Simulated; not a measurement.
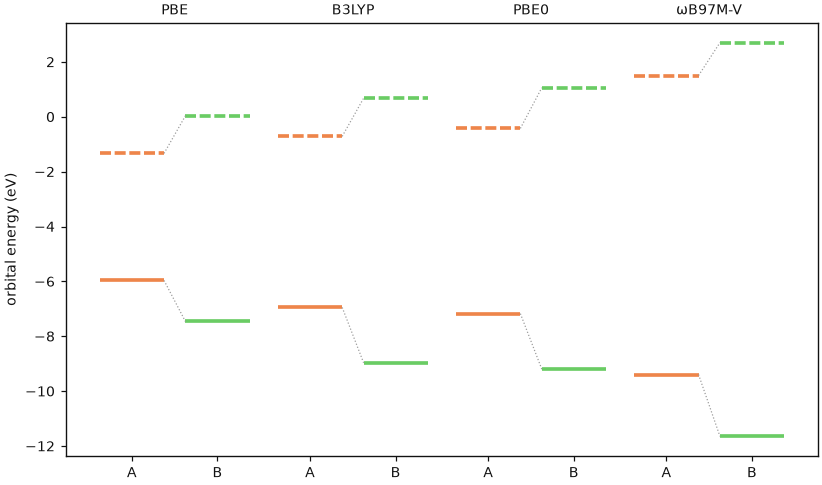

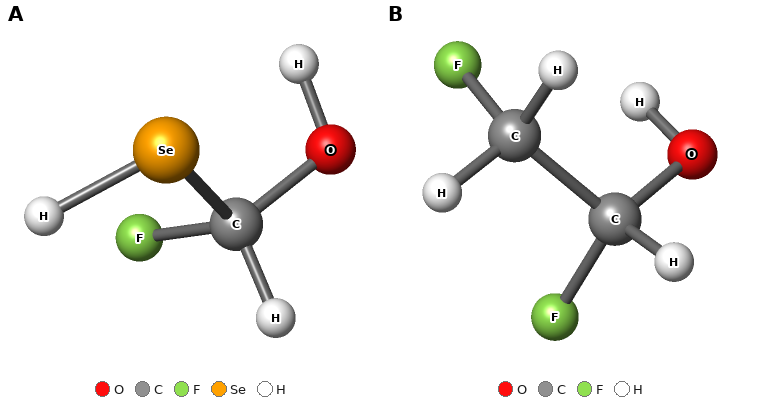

One change: A, CH₃FOSe (SMILES O[C@H](F)[SeH]), becomes B, C₂H₄F₂O (SMILES O[C@H](F)CF). SeH on C is replaced by CH₂F (bound through C). HOMO (solid) and LUMO (dashed) computed in def2-TZVPP at PBE0-D4/def2-TZVP geometries, both minima by their frequencies, gas phase. Empty levels above zero depend strongly on the basis.

### What does the change do to HOMO and LUMO?

PBE: the HOMO falls by 1.50 eV, the LUMO rises by 1.37 eV, and the separation goes from 4.63 to 7.50 eV. B3LYP: the HOMO falls by 2.02 eV, the LUMO rises by 1.39 eV, and the separation goes from 6.23 to 9.64 eV. PBE0: the HOMO falls by 2.02 eV, the LUMO rises by 1.48 eV, and the separation goes from 6.75 to 10.25 eV. ωB97M-V: the HOMO falls by 2.25 eV, the LUMO rises by 1.20 eV, and the separation goes from 10.90 to 14.35 eV.

### Do the functionals agree on the effect?

They agree on the direction for both levels; the HOMO shift lies between −2.25 and −1.50 eV and the LUMO shift between 1.20 and 1.48 eV, while the separations themselves differ by up to 6.9 eV between functionals.

Note: one conformer of each flexible molecule.
